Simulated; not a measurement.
**W2Cl: what a guessed cell relaxes into**

The task: take a trial cell of W2Cl to zero force and stress.

Computed with an electronic-structure code (DFT PBE, scalar-relativistic, plane waves, PAW, unless a step's input says otherwise).

1 further run of the same task is left out (set aside as unsound or not needed).

### Step 1. The system as given

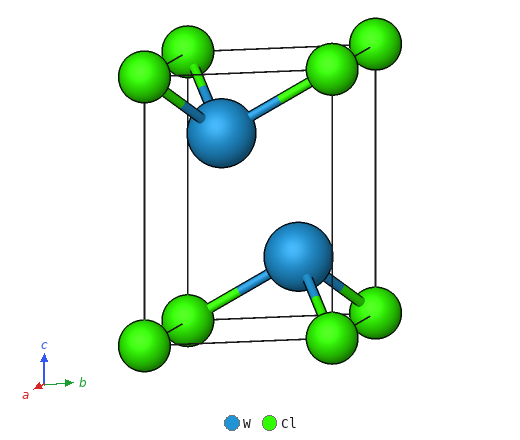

Start, viewed slightly off an axis; tungsten blue, chlorine green. Atoms on the faces are drawn again on the opposite ones.

Structure file:

```cif
data_structure
_symmetry_space_group_name_H-M 'P 1'
_symmetry_Int_Tables_number 1
_cell_length_a 3.5874
_cell_length_b 3.5874
_cell_length_c 4.9510
_cell_angle_alpha 90.000
_cell_angle_beta 90.000
_cell_angle_gamma 120.000
_cell_volume 55.18
loop_
_atom_site_label
_atom_site_type_symbol
_atom_site_fract_x
_atom_site_fract_y
_atom_site_fract_z
_atom_site_occupancy
W1 W 0.33333 0.66667 0.25000 1
W2 W 0.66667 0.33333 0.75000 1
Cl1 Cl 0.00000 0.00000 0.00000 1
```

Recipe of the guess: species swapped into a database cell of Te2Rh (P-3m1, No. 164), with W on the Te sites and Cl on the Rh sites. Lengths come from tabulated atomic sizes and are only a guess.

### Step 2. The guess as it stands, on a coarse mesh

input.yaml

```yaml
crystal:
  lattice:
    - [3.58743922, 0.0, 0.0]
    - [-1.79371961, 3.1068135, 0.0]
    - [0.0, 0.0, 4.95103204]
  atoms:
    - { symbol: W, position: [0.33333333, 0.66666667, 0.25] }
    - { symbol: W, position: [0.66666667, 0.33333333, 0.75] }
    - { symbol: Cl, position: [0.0, 0.0, 0.0] }
basis:
  ecutwfc: 420
kpoints:
  mp_grid: { grid: [6, 6, 4] }
hamiltonian:
  xc: pbe
scf:
  occupations: { method: gaussian, width: 0.1 }
  lower_state_search: "off"
output:
  forces: true
  stress: true
  eigenvalues: true
```

Run with:

```bash
$ dft run input.yaml --threads 1 --pin off --max-ram 2560MiB --backend cpu --events-out ev --progress --plain --runs-dir out
```

Standard output, shortened:

```text
Warning: RAYON_NUM_THREADS=1 ignored (pool sized by the plan → 1); use --threads N
[...]
Pseudopotentials: kind: paw
Pseudopotential: W, paw, valence charge 14, recommended cutoff 420 eV (normal), W.paw
Pseudopotential: Cl, paw, valence charge 7, recommended cutoff 420 eV (normal), Cl.paw
Functional definition: PBE
[...]
Crystal: 3 atoms, lattice volume = 55.182 Å³
Basis set: ecut = 420 eV, 1055 PW (Γ), exchange–correlation on 48×48×72 points (8 copies of the dense FFT grid, shifted against one another)
Bands: 22, of which v1, the nominal top of the filled ones, is band 18 counted from 1 (17 counted from 0)
Symmetry: 12 space group operations
Space group: P-3m1 (ITA 164), of the structure as read, at distance tolerance 3.8e-5 Å
[...]
SCF iter   6: F=-21843.098741 eV  HF=-21843.098741 eV  |F-HF|=2.23e-9  |Δ(HF+E_count)|=   1.12e-8  Δρ=1.05e-5  dr2=7.10e-8  ethr=2.86e-10  ⟨swp⟩=6.4  Hψ=2418  notcnv=0
[...]
SCF converged after 6 iterations
Free energy (F): -21843.098741 eV
[...]
E sigma→0 (E₀):  -21843.089640 eV
Entropy (-TS):   -0.018203 eV (-6.068 meV/atom)
Fermi energy:    16.168915 eV
[...]
--- Forces (eV/Å), atoms counted from 1 ---
  atom   1  W     -0.00000000     0.00000000     0.86893120
  atom   2  W      0.00000000    -0.00000000    -0.86893120
  atom   3  Cl    -0.00000000     0.00000000     0.00000000
[...]
--- Stress (GPa, compression-positive) ---
      -10.892665       0.000000      -0.000000
        0.000000     -10.892665       0.000000
        0.000000       0.000000     -27.236579
  P = ⅓ Tr σ = -16.3406 GPa (-163.406 kbar)
--- Band table (eV; the first three rows and the last of 24) ---
[... band rows left out ...]
[...]
```

Run time: 1.4 s. Hardware: 1 thread of Intel Xeon Platinum 8375C at 2.90GHz (Ice Lake), shared host; peak memory 0.38 GiB.

The probe gives pressure -16.3 GPa, largest force 0.87 eV/Å, gap on this mesh none (metal). A guess like this is first relaxed loosely on the coarse mesh.

(Continued in part 2 of 3.)
